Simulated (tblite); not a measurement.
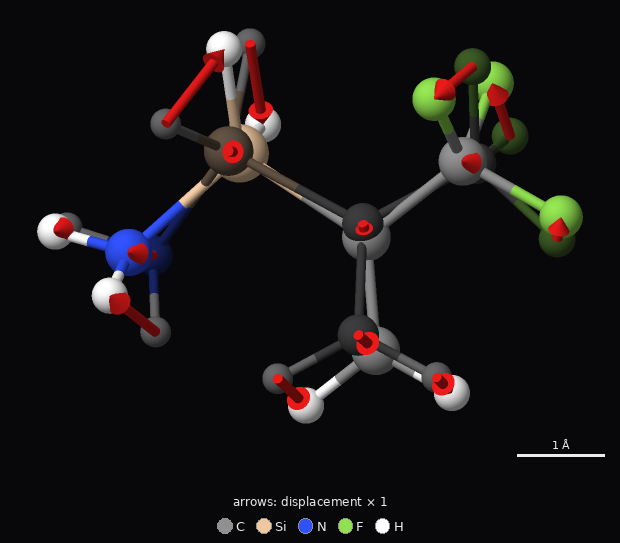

This is a relaxation of C3H6F3NSi. The starting structure is drawn faded, the final one solid; red arrows show the displacements, at their true length. The two geometries are superimposed by the best rigid fit.

The picture is a ball-and-stick view, seen at a tilt.

The calculation used GFN2-xTB geometry optimisation, gas phase (tblite). 

Question: Atoms of which element are displaced furthest, and by how much?

Answer: Hydrogen: up to 1.37 Å, against 0.95 Å for fluorine.

Question: Describe the change and its energy.

Answer: After 169 geometry steps the energy has fallen by 63.0 kJ/mol. The atom that moves furthest after the best rigid fit is an H atom (1.37 Å). Largest moves by element: H 1.37 Å, F 0.95 Å, N 0.71 Å, C 0.53 Å, Si 0.35 Å. Some distances before and after: N–Si 1.786 → 1.719 Å, C–Si 1.844 → 1.894 Å, C–F 1.400 → 1.350 Å, H–N 1.056 → 1.006 Å. Among the angles between lasting bonds that change: Si–N–H 105.4° → 119.3°, C–C–F 106.8° → 115.1°, Si–C–C 121.1° → 113.1°. Groups turn about C–Si by about 65°.

Time and hardware: the GFN2-xTB geometry optimisation behind this (14 atoms in its input) took 1.8 s of wall time on one thread of Arm Neoverse N1, with a peak memory of 0.18 GiB. The host was shared with other jobs.
